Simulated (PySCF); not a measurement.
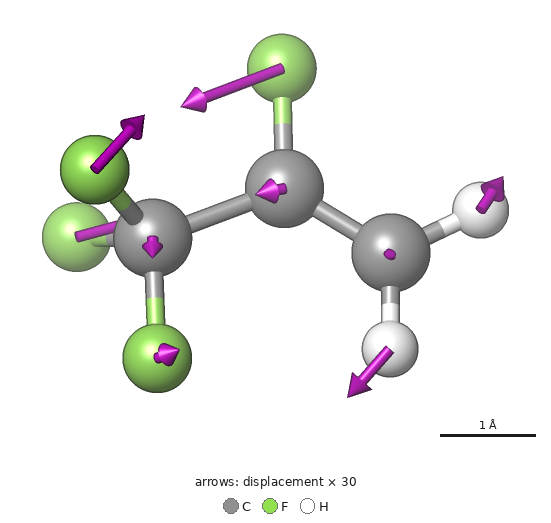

This is a relaxation of C$_{3}$H$_{2}$F$_{4}$. The starting structure is drawn; purple arrows show the displacements, magnified 30 times. The two geometries are superimposed by the best rigid fit.

The picture is a ball-and-stick view, seen at a tilt.

The start comes from GFN2-xTB.

The calculation used PBE0-D3(BJ)/def2-SVP geometry optimisation, gas phase (PySCF 2.14.0, density-fitted response routines). 

**Describe the change and its energy.**

After 9 geometry steps the energy has fallen by 0.79 kcal/mol. Largest force component: 0.69 eV/Å at the start, 0.022 eV/Å at the end. The forces were under the threshold at step 6 (counted from 0), but the run went on from there. An F atom moves most after the best rigid fit: 0.042 Å. By element the largest moves are F 0.042 Å, H 0.023 Å, C 0.012 Å. Near-neighbour distances that change, for instance: C–H 1.075 → 1.091 Å, C–C 1.515 → 1.507 Å, C–C 1.318 → 1.325 Å, C–F 1.338 → 1.332 Å.

Cost: the PBE0-D3(BJ)/def2-SVP geometry optimisation behind this (9 atoms in its input) took 86 s on one thread (processor not recorded).
